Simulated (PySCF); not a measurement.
**Geometry relaxation of C3H6O**

The run: geometry relaxation of C3H6O. Method and program: PBE0-D3(BJ)/def2-SVP geometry optimisation from a GFN2-xTB Hessian, gas phase (PySCF 2.14.0).

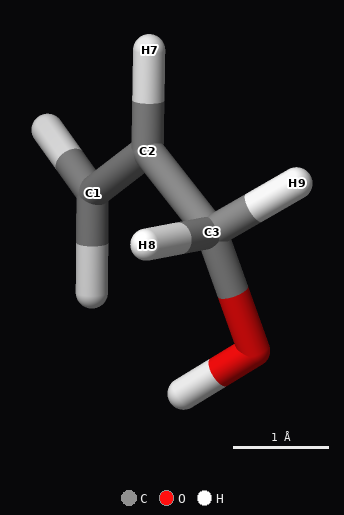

Figure 1. The structure as given in the input (stick view, seen at a tilt; atoms are numbered from 1 in the order of the input). Bond lengths as drawn: C–C 1.32 to 1.50 Å, C–H 1.08 to 1.10 Å, C–O 1.40 Å and H–O 0.96 Å.

### The input
```
{"job": {"kind": "geom", "xc": "PBE0", "basis": "def2-SVP", "d3": "d3bj", "grid": 1, "maxiter": 40}, "charge": 0, "multiplicity": 1}
C      1.358756     0.479183     0.147728
C      0.491657    -0.503417     0.303519
C     -0.926014    -0.489987    -0.191158
O     -1.174486     0.383448    -1.262139
H      2.363332     0.415815     0.528060
H      1.106590     1.381952    -0.384750
H      0.765504    -1.412126     0.822210
H     -1.592675    -0.259678     0.657690
H     -1.191967    -1.488186    -0.555486
H     -0.871382     1.263725    -1.012861
```

The first line tells a small driver script what to run in PySCF; the rest is the geometry in Å.

Hardware: 1 CPU thread, shared host.

Launched with:
```bash
OMP_NUM_THREADS=1 python <driver script> task.json out
```

### The program's output
```
step      E/eV     max force
  0     -5244.93307   0.8457
  1     -5245.00366   0.4082
  2     -5245.02512   0.5447
  3     -5245.04290   0.6231
  4     -5245.02817   1.6914
  5     -5245.05601   0.3154
  6     -5245.06066   0.3130
  7     -5245.06232   0.2064
  8     -5245.06313   0.0762
  9     -5245.06345   0.0524
 10     -5245.06355   0.0578
 11     -5245.06363   0.0266
 12     -5245.06366   0.0120
```

### Trajectory as extended XYZ (Å, eV, eV/Å), 13 frames, from step=0 to step=12
```
10
Properties=species:S:1:pos:R:3:forces:R:3 step=0 energy=-5244.93307
C     1.3588    0.4792    0.1477    0.1640   0.0360  -0.0200
C     0.4917   -0.5034    0.3035   -0.7910  -0.2350  -0.1850
C    -0.9260   -0.4900   -0.1912    0.1580   0.4680  -0.5080
O    -1.1745    0.3834   -1.2621    0.0980   0.0520   0.1110
H     2.3633    0.4158    0.5281    0.5680  -0.0380   0.2480
H     1.1066    1.3820   -0.3848   -0.1280   0.5020  -0.3540
H     0.7655   -1.4121    0.8222    0.2600  -0.3630   0.3950
H    -1.5927   -0.2597    0.6577   -0.1480  -0.1460   0.2500
H    -1.1920   -1.4882   -0.5555   -0.0850  -0.2240   0.0350
H    -0.8714    1.2637   -1.0129   -0.0950  -0.0520   0.0260
10
Properties=species:S:1:pos:R:3:forces:R:3 step=1 energy=-5245.00366
C     1.3838    0.4619    0.1152    0.0550   0.1120  -0.1000
C     0.4791   -0.4945    0.3181    0.0300  -0.1220   0.0890
C    -0.9198   -0.4880   -0.2234   -0.1070  -0.0260   0.1280
O    -1.1690    0.4285   -1.2460    0.1150   0.3570   0.1610
H     2.3829    0.4075    0.5567   -0.0400   0.0110  -0.0110
H     1.1692    1.3378   -0.5137    0.0450  -0.1750   0.0410
H     0.7379   -1.3640    0.9458   -0.0760   0.1980  -0.0630
H    -1.6131   -0.3475    0.6429    0.0740  -0.0600  -0.1490
H    -1.1575   -1.4895   -0.6239    0.0230   0.0590  -0.0340
H    -0.9642    1.3187   -0.9191   -0.1190  -0.3530  -0.0610
10
Properties=species:S:1:pos:R:3:forces:R:3 step=2 energy=-5245.02512
C     1.3968    0.4486    0.0780   -0.1380   0.0750  -0.1510
C     0.4674   -0.4755    0.3462    0.1550  -0.0910   0.1200
C    -0.9164   -0.4956   -0.2340   -0.2130   0.0120   0.1040
O    -1.1746    0.4823   -1.2033    0.1290   0.1270   0.2550
H     2.3805    0.4112    0.5581   -0.0700   0.0420  -0.0700
H     1.2148    1.2738   -0.6414    0.0640  -0.4440   0.3090
H     0.6881   -1.3013    1.0579   -0.0720   0.4210  -0.2810
H    -1.6427   -0.4434    0.6229    0.2000  -0.0380  -0.3090
H    -1.0984   -1.4833   -0.7109    0.0430   0.2580   0.0620
H    -0.9863    1.3540   -0.8207   -0.0990  -0.3620  -0.0400
10
Properties=species:S:1:pos:R:3:forces:R:3 step=3 energy=-5245.04290
C     1.4035    0.4385    0.0568   -0.3290  -0.2960   0.2180
C     0.4574   -0.4626    0.3629    0.2860   0.2550  -0.1720
C    -0.9193   -0.4955   -0.2337    0.0120  -0.0630  -0.1080
O    -1.1734    0.5051   -1.1765   -0.0810  -0.5910  -0.1800
H     2.3823    0.4157    0.5471   -0.0620   0.0120  -0.0780
H     1.2242    1.2323   -0.6784    0.0240  -0.1290   0.0130
H     0.6685   -1.2538    1.0967   -0.0020   0.1010  -0.0250
H    -1.6609   -0.4863    0.5977    0.0430  -0.0040  -0.0560
H    -1.0706   -1.4693   -0.7478    0.0440   0.2120   0.0900
H    -0.9821    1.3465   -0.7720    0.0640   0.5030   0.2970
10
Properties=species:S:1:pos:R:3:forces:R:3 step=4 energy=-5245.02817
C     1.4166    0.4172    0.0450   -0.3510  -0.3330   0.2310
C     0.4599   -0.4580    0.3842    0.1900   0.3460  -0.2620
C    -0.9048   -0.4930   -0.2431    0.3660  -0.1330  -0.2260
O    -1.1239    0.5139   -1.1803   -0.0770   1.5040   0.7700
H     2.3918    0.4137    0.5347    0.0450  -0.0160   0.0050
H     1.2403    1.1624   -0.7323   -0.0090   0.0250  -0.0910
H     0.6482   -1.2119    1.1517    0.0460  -0.0900   0.1440
H    -1.6685   -0.4968    0.5498   -0.2020  -0.0190   0.2480
H    -1.0340   -1.4514   -0.7780    0.0300  -0.0210   0.0250
H    -1.0963    1.3746   -0.6789   -0.0390  -1.2630  -0.8450
10
Properties=species:S:1:pos:R:3:forces:R:3 step=5 energy=-5245.05601
C     1.4013    0.4288    0.0590    0.0350   0.1290  -0.1980
C     0.4595   -0.4616    0.3623   -0.0730  -0.0830   0.1730
C    -0.9108   -0.4954   -0.2429    0.0040   0.0330  -0.0320
O    -1.1713    0.5196   -1.1653    0.0030  -0.2850  -0.1350
H     2.3782    0.4219    0.5464    0.0160  -0.0020   0.0140
H     1.2298    1.1866   -0.7169    0.0310  -0.0930   0.0880
H     0.6540   -1.2250    1.1294   -0.0140   0.0510  -0.0630
H    -1.6548   -0.5064    0.5819   -0.0150  -0.0120   0.0290
H    -1.0511   -1.4553   -0.7699    0.0050   0.0020  -0.0380
H    -1.0054    1.3575   -0.7313    0.0090   0.2600   0.1620
10
Properties=species:S:1:pos:R:3:forces:R:3 step=6 energy=-5245.06066
C     1.4090    0.4133    0.0381   -0.0400   0.0120  -0.0440
C     0.4521   -0.4476    0.3874    0.0220   0.0060   0.0140
C    -0.9042   -0.4946   -0.2490   -0.1710  -0.0970   0.1070
O    -1.1614    0.5435   -1.1463    0.0550   0.2370   0.1440
H     2.3815    0.4195    0.5333    0.0370   0.0010   0.0160
H     1.2490    1.1328   -0.7741    0.0040  -0.0750   0.0710
H     0.6285   -1.1796    1.1888    0.0010   0.0640  -0.0690
H    -1.6749   -0.5545    0.5590    0.1390   0.0220  -0.1530
H    -1.0065   -1.4416   -0.8159    0.0080   0.1070   0.0450
H    -1.0438    1.3794   -0.6684   -0.0570  -0.2780  -0.1320
10
Properties=species:S:1:pos:R:3:forces:R:3 step=7 energy=-5245.06232
C     1.4102    0.4139    0.0417    0.0360  -0.0430   0.0860
C     0.4540   -0.4493    0.3830   -0.0140   0.0450  -0.0740
C    -0.9055   -0.4943   -0.2473    0.0250   0.0250   0.0290
O    -1.1624    0.5354   -1.1525    0.0410   0.1970   0.0460
H     2.3835    0.4171    0.5386   -0.0080  -0.0080  -0.0140
H     1.2476    1.1401   -0.7565   -0.0100   0.0560  -0.0790
H     0.6362   -1.1865    1.1711    0.0090  -0.0560   0.0690
H    -1.6659   -0.5382    0.5598   -0.0380  -0.0130   0.0350
H    -1.0159   -1.4407   -0.8035   -0.0010  -0.0420  -0.0230
H    -1.0525    1.3732   -0.6815   -0.0400  -0.1620  -0.0740
10
Properties=species:S:1:pos:R:3:forces:R:3 step=8 energy=-5245.06313
C     1.4120    0.4130    0.0407   -0.0140   0.0150  -0.0460
C     0.4530   -0.4472    0.3838    0.0130  -0.0050   0.0410
C    -0.9061   -0.4944   -0.2475    0.0500   0.0080  -0.0570
O    -1.1637    0.5414   -1.1474    0.0150   0.0240  -0.0080
H     2.3845    0.4169    0.5389   -0.0080  -0.0040  -0.0090
H     1.2531    1.1326   -0.7698    0.0100  -0.0300   0.0400
H     0.6316   -1.1789    1.1824   -0.0040   0.0130  -0.0180
H    -1.6681   -0.5478    0.5568   -0.0420  -0.0050   0.0410
H    -1.0105   -1.4383   -0.8127    0.0000   0.0070   0.0110
H    -1.0563    1.3736   -0.6724   -0.0190  -0.0220   0.0050
10
Properties=species:S:1:pos:R:3:forces:R:3 step=9 energy=-5245.06345
C     1.4141    0.4105    0.0387   -0.0300  -0.0130  -0.0190
C     0.4524   -0.4444    0.3878    0.0130   0.0060   0.0210
C    -0.9045   -0.4931   -0.2484   -0.0100  -0.0130   0.0050
O    -1.1615    0.5446   -1.1460    0.0120   0.0500   0.0100
H     2.3870    0.4136    0.5341    0.0160  -0.0040   0.0130
H     1.2566    1.1259   -0.7740   -0.0010  -0.0030   0.0030
H     0.6283   -1.1721    1.1903   -0.0010   0.0050  -0.0150
H    -1.6730   -0.5545    0.5527    0.0170   0.0120  -0.0100
H    -1.0028   -1.4354   -0.8170    0.0010   0.0050   0.0040
H    -1.0673    1.3757   -0.6653   -0.0170  -0.0450  -0.0130
10
Properties=species:S:1:pos:R:3:forces:R:3 step=10 energy=-5245.06355
C     1.4154    0.4084    0.0372    0.0030  -0.0080   0.0070
C     0.4526   -0.4435    0.3898    0.0010   0.0170  -0.0170
C    -0.9031   -0.4924   -0.2493   -0.0030   0.0010   0.0110
O    -1.1599    0.5467   -1.1457    0.0140   0.0520   0.0210
H     2.3880    0.4125    0.5351   -0.0040  -0.0020  -0.0060
H     1.2588    1.1205   -0.7784    0.0000   0.0000   0.0040
H     0.6269   -1.1691    1.1936    0.0010  -0.0070   0.0060
H    -1.6725   -0.5554    0.5500    0.0020   0.0080   0.0000
H    -0.9992   -1.4335   -0.8192   -0.0020  -0.0090  -0.0060
H    -1.0778    1.3765   -0.6602   -0.0120  -0.0510  -0.0210
10
Properties=species:S:1:pos:R:3:forces:R:3 step=11 energy=-5245.06363
C     1.4165    0.4078    0.0375    0.0140  -0.0090   0.0170
C     0.4531   -0.4429    0.3900   -0.0080  -0.0010  -0.0050
C    -0.9025   -0.4917   -0.2492    0.0060   0.0030  -0.0040
O    -1.1585    0.5467   -1.1469    0.0070   0.0100   0.0000
H     2.3896    0.4101    0.5340   -0.0010  -0.0020   0.0000
H     1.2598    1.1205   -0.7764   -0.0040   0.0170  -0.0200
H     0.6269   -1.1689    1.1936    0.0010  -0.0090   0.0040
H    -1.6721   -0.5531    0.5491   -0.0080   0.0020   0.0100
H    -0.9981   -1.4332   -0.8187   -0.0040  -0.0090  -0.0030
H    -1.0854    1.3755   -0.6603   -0.0050  -0.0030   0.0010
10
Properties=species:S:1:pos:R:3:forces:R:3 step=12 energy=-5245.06366
C     1.4172    0.4077    0.0381    0.0070   0.0050  -0.0030
C     0.4535   -0.4429    0.3900   -0.0060  -0.0030  -0.0050
C    -0.9021   -0.4914   -0.2493    0.0040   0.0040   0.0000
O    -1.1572    0.5465   -1.1479    0.0030   0.0000  -0.0050
H     2.3904    0.4093    0.5345    0.0000  -0.0010   0.0000
H     1.2605    1.1210   -0.7762    0.0000   0.0040  -0.0010
H     0.6273   -1.1698    1.1927    0.0000  -0.0090   0.0080
H    -1.6720   -0.5513    0.5491   -0.0040   0.0020   0.0060
H    -0.9985   -1.4335   -0.8178   -0.0030  -0.0070  -0.0030
H    -1.0898    1.3751   -0.6605   -0.0010   0.0060   0.0050
```

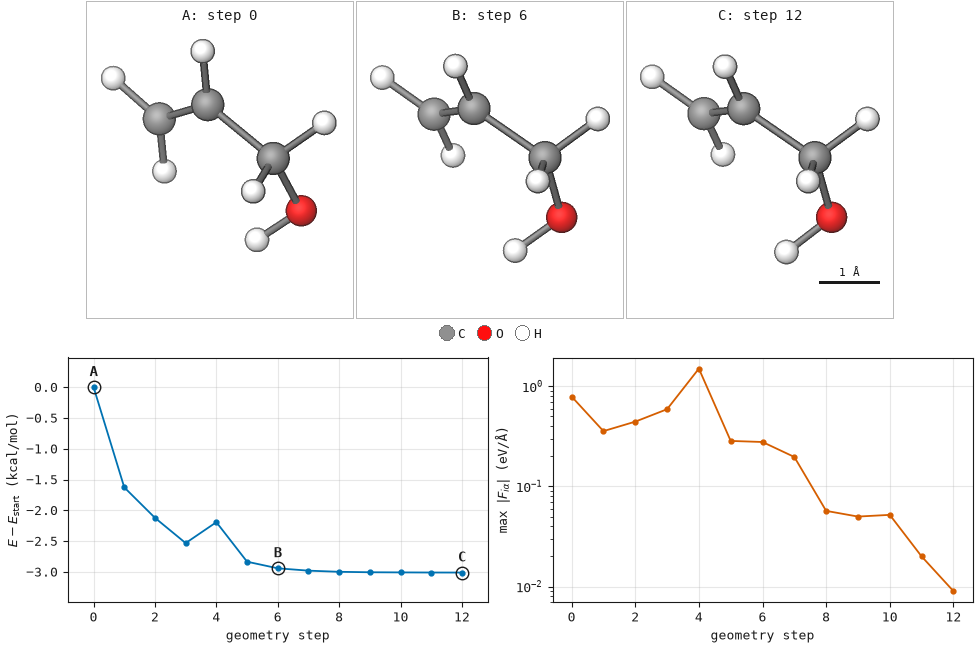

Figure 2. Frames of the relaxation (ball-and-stick view, seen at a tilt) above the curves, on which the letters mark them (steps are counted from 0).

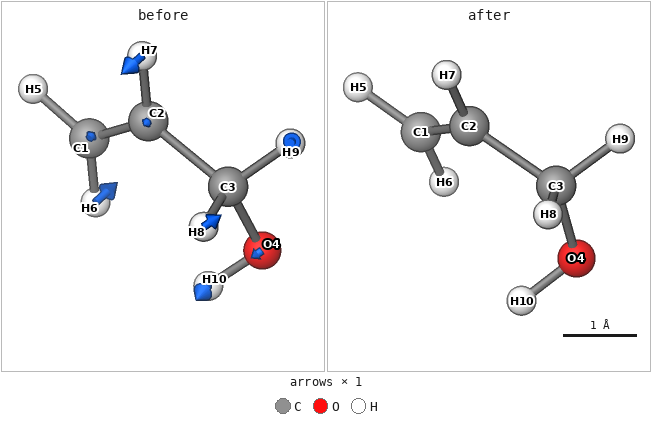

Figure 3. Before (left) and after (right) the relaxation, at one scale (ball-and-stick view, seen at a tilt). The blue arrows give the displacements, at true length. H6 moves most after the best rigid fit: 0.50 Å. By element the largest moves are H 0.50 Å, O 0.20 Å, C 0.14 Å. Distances before and after: C1–H5 1.076 → 1.092 Å, C2–H7 1.082 → 1.097 Å, C1–C2 1.320 → 1.333 Å, C3–H9 1.095 → 1.105 Å. Among the angles that change: H8–C3–H9 107.4° → 105.3°. The energy falls by 3.01 kcal/mol in 12 geometry steps. The largest force component goes from 0.79 to 0.009 eV/Å. (Atoms are counted from 1 in the order of the input.)

### Summary

- outcome: converged
- total energy: −192.752536 hartree
- wall time: 28 s
- peak memory: 0.34 GiB

Hardware: one thread of Arm Neoverse V1. The machine was shared with other jobs.
